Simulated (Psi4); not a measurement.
**C2H2S (ethynethiol) at MP2/def2-SVPD**

Aim: the vertical ionisation energy of C2H2S (ethynethiol) at MP2/def2-SVPD, from 2 runs. 

The calculation is run with Psi4 1.11.

9 further runs of the same task are left out: 7 that didn't finish, 2 set aside as unsound or not needed.

## 1. The structure to begin with

C2H2S: 5 atoms, total charge 0, spin state singlet. As SMILES, `C#CS`. The coordinates come from a PBE0-D4/def2-TZVP relaxation.

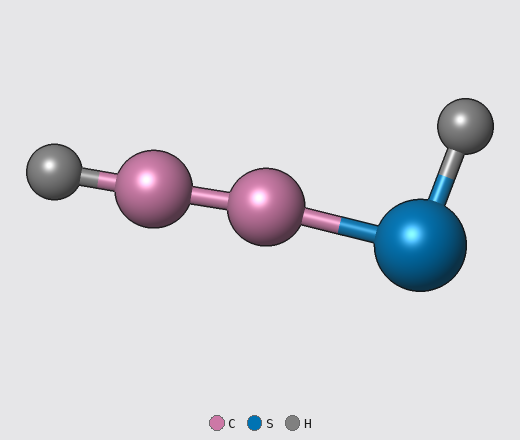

The structure, seen from a chosen angle (carbon pink, sulfur blue, hydrogen grey).

## 2. The energy at MP2/def2-SVPD

Contents of c2h2s.xyz:

```xyz
5
C2H2S
C     -1.196800    -0.342000     0.001900
C      0.000700    -0.223700     0.026100
S      1.678900    -0.197600     0.083400
H     -2.256800    -0.433400    -0.021800
H      1.823900     1.123100    -0.131000
```

Contents of run.py:

```python
import psi4

psi4.set_memory('1600 MB')
psi4.set_num_threads(1)
psi4.set_output_file('psi4.out', False)

with open('c2h2s.xyz') as f:
    atoms = ''.join(f.readlines()[2:])
m = psi4.geometry('0 1\n' + atoms + 'symmetry c1')

psi4.set_options({
    'puream': True,
    'e_convergence': 1e-09,
    'd_convergence': 1e-08,
    'scf_type': 'pk',
    'num_frozen_docc': 7,
    'mp2_type': 'conv',
})

e = psi4.energy('mp2/def2-SVPD')
print(f'mp2/def2-SVPD energy: {e:.10f} Eh')
```

Started as:

```bash
$ python run.py
```

psi4.out:

```text
[...]
  Running in c1 symmetry.
[...]
  Nuclear repulsion =   78.999381575899974
[...]
  Multiplicity = 1
[...]
  Nalpha       = 15
  Nbeta        = 15
[...]
    Number of basis functions: 83
[...]
   @RHF iter   1:  -474.10511726215123   -5.45727e-01   3.60607e-03 DIIS/ADIIS
[...]
   @RHF iter  13:  -474.17302769269742   -1.98952e-12   3.29791e-09 DIIS
[...]
    Orbital Energies [Eh]
    ---------------------
    Doubly Occupied:
       1A    -91.971584     2A    -11.269372     3A    -11.250280
       4A     -9.002484     5A     -6.690867     6A     -6.689253
       7A     -6.687141     8A     -1.081705     9A     -0.976730
      10A     -0.731758    11A     -0.650854    12A     -0.545022
      13A     -0.484828    14A     -0.407323    15A     -0.352073
[...]
  @RHF Final Energy:  -474.17302769269742
   => Energetics <=
    Nuclear Repulsion Energy =             78.9993815758999745
    One-Electron Energy =                -808.7622680736003531
    Two-Electron Energy =                 255.5898588050029616
    Total Energy =                       -474.1730276926974170
[...]
 Multipole Moments:
 ------------------------------------------------------------------------------------
     Multipole            Electronic (a.u.)      Nuclear  (a.u.)        Total (a.u.)
 ------------------------------------------------------------------------------------
 L = 1.  Multiply by 2.5417464519 to convert [e a0] to [Debye]
 Dipole X            :          1.4997935           -1.6366175           -0.1368241
 Dipole Y            :         -0.7141162            1.0482953            0.3341791
 Dipole Z            :          0.1738355           -0.2344416           -0.0606061
 Magnitude           :                                                    0.3661552
[...]
	SCS-MP2 Total Energy (a.u.)        :  -474.56797880762770
	SOS-MP2 Total Energy (a.u.)        :  -474.56435248285652
	SCSN-MP2 Total Energy (a.u.)       :  -474.35111275610797
[...]
	SOS-PI-MP2 Total Energy (a.u.)     :  -474.59445438979185
[...]
	MP2 Total Energy (a.u.)            :  -474.57523145717022
[...]
```

The script printed:

```text
mp2/def2-SVPD energy: -474.5752314572 Eh
```

Wall time 3.6 s (1 thread of Intel Xeon 6975P-C (Granite Rapids), shared host); peak memory 0.38 GiB.

## 3. The doublet cation, same level

Contents of job.inp:

```
memory 1.6 GB

molecule {
  1 2
  C     -2.26162423    -0.64628633     0.00359048
  C      0.00132281    -0.42273173     0.04932185
  S      3.17266119    -0.37340988     0.15760316
  H     -4.26473392    -0.81900730    -0.04119603
  H      3.44667148     2.12235141    -0.24755412
  units au
  symmetry c1
}

set globals {
  basis           def2-SVPD
  reference       uhf
  puream          true
  e_convergence   1e-09
  d_convergence   1e-08
  scf_type        pk
  num_frozen_docc 7
  mp2_type        conv
  maxiter         100
}

e_tot = energy("mp2")
```

Started as:

```bash
$ psi4 -n 1 job.inp job.out
```

job.out:

```text
[...]
  Running in c1 symmetry.
[...]
  Nuclear repulsion =   78.999381590977592
[...]
  Multiplicity = 2
[...]
  Nalpha       = 15
  Nbeta        = 14
[...]
    Number of basis functions: 83
[...]
   @UHF iter   1:  -473.77377200787640   -2.14383e-01   3.70254e-03 DIIS/ADIIS
[...]
   @UHF iter  22:  -473.86225451930505   -2.50111e-12   6.47384e-09 DIIS
[...]
   @S^2 Observed:                9.059824319E-01
[...]
    Orbital Energies [Eh]
    ---------------------
    Alpha Occupied:
       1A    -92.295812     2A    -11.539749     3A    -11.527291
       4A     -9.322026     5A     -7.018487     6A     -7.007315
       7A     -7.004923     8A     -1.368360     9A     -1.280648
      10A     -0.985818    11A     -0.918980    12A     -0.819165
      13A     -0.781988    14A     -0.677869    15A     -0.673907
    Alpha Virtual:
      16A     -0.113395    17A     -0.089354    18A     -0.071426
      19A     -0.070239    20A     -0.042425    21A     -0.038185
      22A     -0.038021    23A     -0.010606    24A      0.013210
      25A      0.027759    26A      0.046741    27A      0.081262
[...]
  @UHF Final Energy:  -473.86225451930505
   => Energetics <=
    Nuclear Repulsion Energy =             78.9993815909775918
    One-Electron Energy =                -800.2487550797935683
    Two-Electron Energy =                 247.3871189695109365
    Total Energy =                       -473.8622545193050541
  UHF NO Occupations:
  HONO-2 :   13  A 1.9744091
  HONO-1 :   14  A 1.9528317
[...]
 Multipole Moments:
 ------------------------------------------------------------------------------------
     Multipole            Electronic (a.u.)      Nuclear  (a.u.)        Total (a.u.)
 ------------------------------------------------------------------------------------
 L = 1.  Multiply by 2.5417464519 to convert [e a0] to [Debye]
 Dipole X            :          1.3497457           -1.6366175           -0.2868718
 Dipole Y            :         -0.6143217            1.0482953            0.4339735
 Dipole Z            :          0.1517403           -0.2344416           -0.0827013
 Magnitude           :                                                    0.5267523
[...]
	SCS-MP2 Total Energy (a.u.)        :  -474.21343672185003
	SOS-MP2 Total Energy (a.u.)        :  -474.21007538380144
	SCSN-MP2 Total Energy (a.u.)       :  -474.02127116608926
[...]
	SOS-PI-MP2 Total Energy (a.u.)     :  -474.23683083491653
[...]
	MP2 Total Energy (a.u.)            :  -474.22015939794716
[...]
```

It took 4.2 s on 1 thread of Intel Xeon 6975P-C (Granite Rapids), shared host; peak memory 0.38 GiB.

## 4. What came out

At MP2/def2-SVPD, 7 core orbitals frozen:

| quantity | value |
| --- | --- |
| singlet C2H2S: total energy | -474.57523 Eh |
| singlet C2H2S: HOMO energy (Hartree–Fock orbitals) | -9.58 eV |
| singlet C2H2S: LUMO energy (Hartree–Fock orbitals) | 2.11 eV |
| singlet C2H2S: HOMO–LUMO gap (Hartree–Fock orbitals) | 11.69 eV |
| singlet C2H2S: correlation energy (7 core orbitals frozen) | -402.2 mEh |
| doublet cation: total energy | -474.22016 Eh |
| doublet cation: HOMO energy (Hartree–Fock orbitals) (highest over α and β) | -18.09 eV |
| doublet cation: LUMO energy (Hartree–Fock orbitals) (lowest over α and β) | -7.45 eV |
| doublet cation: correlation energy (7 core orbitals frozen) | -357.9 mEh |
| doublet cation: ⟨S²⟩ of the reference determinant | 0.906 |
| vertical ionisation energy (to the doublet cation) | 9.662 eV |

In words: The vertical ionisation energy comes to 9.66 eV (223 kcal/mol). ⟨S²⟩ (doublet cation) is 0.91 where a pure doublet has 0.75: the reference is spin-contaminated.
